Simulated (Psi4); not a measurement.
**GaH2O: excited-state calculation**

- system: GaH2O, multiplicity 2, SMILES [O][GaH2]
- method: TDHF/6-311G, UHF (Psi4 1.11)

The run did not end well. The geometry comes from this level: PBE0-D4/def2-TZVP.

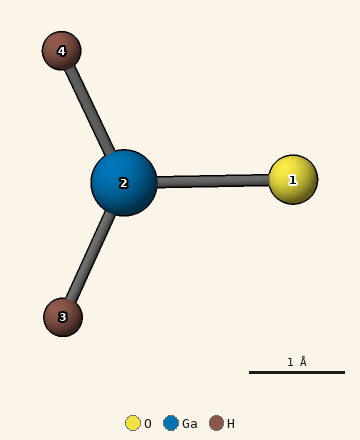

The structure (ball-and-stick view, seen on its broad side; atoms are numbered from 1 in the order of the input). Sticks mark near contacts. Bond lengths as drawn: Ga–H 1.56 Å and Ga–O 1.79 Å.

### The input (run.py)
```python
import psi4

psi4.set_memory('1600 MB')
psi4.set_num_threads(1)
psi4.set_output_file('run.log', False)

molecule = psi4.geometry("""
0 2
O
Ga 1 1.794293
H 2 1.555674 1 114.9213
H 2 1.555771 3 130.15392 1 -179.99401
units angstrom
no_reorient
no_com
""")

psi4.set_options(dict(basis='6-311G', reference='uhf', scf_type='pk', save_jk=True, damping_percentage=40, maxiter=50))

from psi4.driver.procrouting.response.scf_response import tdscf_excitations
e, wfn = psi4.energy('scf', return_wfn=True)
states = tdscf_excitations(wfn, states=10, tda=False)
for k, s in enumerate(states, 1):
    print(f"root {k}: {s['EXCITATION ENERGY'] * 27.211386:.4f} eV  f = {s['OSCILLATOR STRENGTH (LEN)']:.4f}  {s['SYMMETRY']}")
print(f'total energy {e:.8f} hartree = {e * 27.211386:.5f} eV')
```

Run on 1 thread of Intel Xeon @ 2.50GHz (Skylake/Cascade Lake), 16 GiB of memory available, shared host.

Launched with:
```bash
python run.py
```

### The program's output
```
h
    h
    h

    -----------------------------------------------------------------------

    Memory:     1.5 GiB
    Threads:    1
                ecpint, einsums, f̶o̶r̶t̶e̶, gauxc, gcp, g̶d̶m̶a̶, geometric, g̶p̶u̶_̶d̶f̶c̶c̶,
                i̶n̶t̶e̶g̶r̶a̶t̶o̶r̶x̶x̶, i̶p̶i̶, libefp, m̶d̶i̶, m̶p̶2̶d̶, m̶r̶c̶c̶, ooo,
                o̶p̶e̶n̶f̶e̶r̶m̶i̶o̶n̶p̶s̶i̶4̶, pcmsolver, p̶s̶i̶4̶f̶o̶c̶k̶c̶i̶, p̶s̶i̶x̶a̶s̶,
                p̶y̶e̶i̶n̶s̶u̶m̶s̶, r̶e̶s̶p̶, s̶i̶m̶i̶n̶t̶, s̶n̶s̶m̶p̶2̶,
                v̶2̶r̶d̶m̶_̶c̶a̶s̶s̶c̶f̶

   => Loading Basis Set <=

    Name: 6-311G
    Role: ORBITAL
    Keyword: BASIS

         ---------------------------------------------------------
                                   SCF
                              UHF Reference
                        1 Threads,   1525 MiB Core
         ---------------------------------------------------------

  ==> Geometry <==

    Molecular point group: c1
    Full point group: C1

    Geometry (in Angstrom), charge = 0, multiplicity = 2:

       Center              X                  Y                   Z               Mass
    ------------   -----------------  -----------------  -----------------  -----------------
         O           -0.000001441143    -0.000000558139    -1.479370581579    15.994914619570
         GA          -0.000001441143    -0.000000558139     0.314922418421    68.925573500000
         H           -0.000001441143    -1.410821752973     0.970441411648     1.007825032230
         H            0.000122873470     1.410868782396     0.970567972761     1.007825032230

  Running in c1 symmetry.

  Rotational constants: A =      4.20168  B =      0.38541  C =      0.35303 [cm^-1]
  Rotational constants: A = 125963.08525  B =  11554.23027  C =  10583.44171 [MHz]
  Nuclear repulsion =   97.412430699174195

  Charge       = 0
  Multiplicity = 2
  Electrons    = 41
  Nalpha       = 21
  Nbeta        = 20

  ==> Algorithm <==

  SCF Algorithm Type is PK.
  DIIS enabled.
  MOM disabled.
  Fractional occupation disabled.
  Guess Type is SAD.
  Energy threshold   = 1.00e-06
  Density threshold  = 1.00e-06
  Integral threshold = 1.00e-12

  ==> Primary Basis <==

  Basis Set: 6-311G
    Blend: 6-311G
    Number of shells: 30
    Number of basis functions: 58
    Number of Cartesian functions: 60
    Spherical Harmonics?: true
    Max angular momentum: 2

  ==> Integral Setup <==

  Using in-core PK algorithm.
   Calculation information:
      Number of atoms:                   4
      Number of AO shells:              30
      Number of primitives:             59
      Number of atomic orbitals:        60
      Number of basis functions:        58

      Integral cutoff                 1.00e-12
      Number of threads:                 1

  Performing in-core PK
  Using 2929232 doubles for integral storage.
  We computed 98115 shell quartets total.
  Whereas there are 108345 unique shell quartets.

  ==> DiskJK: Disk-Based J/K Matrices <==

    J tasked:                  Yes
    K tasked:                  Yes
    wK tasked:                  No
    Memory [MiB]:             1144
    Schwarz Cutoff:          1E-12

  Minimum eigenvalue in the overlap matrix is 1.5101877448E-02.
  Reciprocal condition number of the overlap matrix is 3.6641641748E-03.
    Using symmetric orthogonalization.

  ==> Pre-Iterations <==

  SCF Guess: Superposition of Atomic Densities via on-the-fly atomic UHF (no occupation information).

   -------------------------
    Irrep   Nso     Nmo
   -------------------------
     A         58      58
   -------------------------
    Total      58      58
   -------------------------

  ==> Iterations <==

                        Total Energy        Delta E     RMS |[F,P]|

   @UHF iter SAD: -1994.42846857771883   -1.99443e+03   0.00000e+00
   @UHF iter   1: -1997.44866129378215   -3.02019e+00   5.49581e-02 ADIIS/DIIS
   @UHF iter   2: -1996.96348023467817    4.85181e-01   6.99695e-02 ADIIS/DIIS/DAMP=40%
   @UHF iter   3: -1988.11758714112739    8.84589e+00   1.24607e-02 ADIIS/DIIS/DAMP=40%
   @UHF iter   4: -1996.73743590269282   -8.61985e+00   1.61943e-02 ADIIS/DIIS/DAMP=40%
   @UHF iter   5: -1997.12447992948955   -3.87044e-01   8.54041e-03 ADIIS/DIIS/DAMP=40%
   @UHF iter   6: -1997.98741139427648   -8.62931e-01   5.25773e-03 ADIIS/DIIS/DAMP=40%
   @UHF iter   7: -1998.57307746886522   -5.85666e-01   3.59291e-03 ADIIS/DIIS/DAMP=40%
   @UHF iter   8: -1998.77797489279305   -2.04897e-01   2.19811e-03 ADIIS/DIIS/DAMP=40%
   @UHF iter   9: -1998.88275123175094   -1.04776e-01   1.00343e-03 ADIIS/DIIS/DAMP=40%
   @UHF iter  10: -1998.95909332012457   -7.63421e-02   1.20113e-04 ADIIS/DIIS/DAMP=40%
   @UHF iter  11: -1999.12373913991178   -1.64646e-01   3.90723e-05 DIIS/DAMP=40%
   @UHF iter  12: -1999.19417789815361   -7.04388e-02   1.71661e-04 ADIIS/DIIS/DAMP=40%
   @UHF iter  13: -1999.19067197381264    3.50592e-03   1.93497e-04 ADIIS/DIIS/DAMP=40%
   @UHF iter  14: -1999.17924617065364    1.14258e-02   1.47927e-04 ADIIS/DIIS/DAMP=40%
   @UHF iter  15: -1999.18056123340489   -1.31506e-03   1.25370e-04 ADIIS/DIIS/DAMP=40%
   @UHF iter  16: -1999.18355979742705   -2.99856e-03   1.16410e-04 ADIIS/DIIS/DAMP=40%
   @UHF iter  17: -1999.18462672197188   -1.06692e-03   1.13042e-04 ADIIS/DIIS/DAMP=40%
   @UHF iter  18: -1999.18071720336548    3.90952e-03   8.50761e-05 DIIS/DAMP=40%
   @UHF iter  19: -1999.17914914358312    1.56806e-03   5.44800e-05 DIIS/DAMP=40%
   @UHF iter  20: -1999.18227870243959   -3.12956e-03   5.06937e-05 DIIS/DAMP=40%
   @UHF iter  21: -1999.18283638656771   -5.57684e-04   4.77585e-05 DIIS/DAMP=40%
   @UHF iter  22: -1999.18608015787822   -3.24377e-03   6.11884e-05 DIIS/DAMP=40%
   @UHF iter  23: -1999.18532484421712    7.55314e-04   6.51579e-05 DIIS/DAMP=40%
   @UHF iter  24: -1999.18564156304956   -3.16719e-04   7.65737e-05 DIIS/DAMP=40%
   @UHF iter  25: -1999.18430398457326    1.33758e-03   5.89699e-05 DIIS/DAMP=40%
   @UHF iter  26: -1999.18420827232490    9.57122e-05   5.96875e-05 DIIS/DAMP=40%
   @UHF iter  27: -1999.18723923531593   -3.03096e-03   9.34754e-05 DIIS/DAMP=40%
   @UHF iter  28: -1999.18597587937961    1.26336e-03   5.98095e-05 DIIS/DAMP=40%
   @UHF iter  29: -1999.18517747306169    7.98406e-04   3.52297e-05 DIIS/DAMP=40%
   @UHF iter  30: -1999.18510464424367    7.28288e-05   5.81588e-05 DIIS/DAMP=40%
   @UHF iter  31: -1999.18516534711807   -6.07029e-05   4.16042e-05 DIIS/DAMP=40%
   @UHF iter  32: -1999.18405998834737    1.10536e-03   3.11238e-05 DIIS/DAMP=40%
   @UHF iter  33: -1999.18539293757772   -1.33295e-03   2.46092e-05 DIIS/DAMP=40%
   @UHF iter  34: -1999.18532796993622    6.49676e-05   3.97523e-05 DIIS/DAMP=40%
   @UHF iter  35: -1999.18502177828441    3.06192e-04   2.83676e-05 DIIS/DAMP=40%
   @UHF iter  36: -1999.18576768548019   -7.45907e-04   4.86869e-05 DIIS/DAMP=40%
   @UHF iter  37: -1999.18589276962553   -1.25084e-04   4.32999e-05 DIIS/DAMP=40%
   @UHF iter  38: -1999.18607778986689   -1.85020e-04   4.56731e-05 DIIS/DAMP=40%
   @UHF iter  39: -1999.18508934606416    9.88444e-04   2.98824e-05 DIIS/DAMP=40%
   @UHF iter  40: -1999.18547534701975   -3.86001e-04   4.97954e-05 DIIS/DAMP=40%
   @UHF iter  41: -1999.18551682600605   -4.14790e-05   7.05229e-05 DIIS/DAMP=40%
   @UHF iter  42: -1999.18592002835203   -4.03202e-04   8.98171e-05 DIIS/DAMP=40%
   @UHF iter  43: -1999.18530291157913    6.17117e-04   7.10444e-05 DIIS/DAMP=40%
   @UHF iter  44: -1999.18530812483436   -5.21326e-06   7.27950e-05 DIIS/DAMP=40%
   @UHF iter  45: -1999.18542602747789   -1.17903e-04   7.92236e-05 DIIS/DAMP=40%
   @UHF iter  46: -1999.18536771783670    5.83096e-05   8.59408e-05 DIIS/DAMP=40%
   @UHF iter  47: -1999.18556290995093   -1.95192e-04   1.09428e-04 ADIIS/DIIS/DAMP=40%
   @UHF iter  48: -1999.18558881662352   -2.59067e-05   1.13766e-04 ADIIS/DIIS/DAMP=40%
   @UHF iter  49: -1999.18547428401348    1.14533e-04   1.13941e-04 ADIIS/DIIS/DAMP=40%
   @UHF iter  50: -1999.18559808346254   -1.23799e-04   1.02251e-04 ADIIS/DIIS/DAMP=40%

PsiException: Could not converge SCF iterations in 50 iterations.

  Failed to converge.
```

### Standard output
```
Traceback (most recent call last):
  [frames left out]
psi4.driver.p4util.exceptions.SCFConvergenceError: Could not converge SCF iterations in 50 iterations.
```

### Outcome

| quantity | value |
| --- | --- |
| outcome | not converged |
| wall time | 3.3 s |
| peak memory | 0.22 GiB |

### What went wrong

Settings noted for this run: damping_percentage set to 40. The run did not converge: “psi4.driver.p4util.exceptions.SCFConvergenceError: Could not converge SCF iterations in 50 iterations.” Its last values aren't those of a finished run.
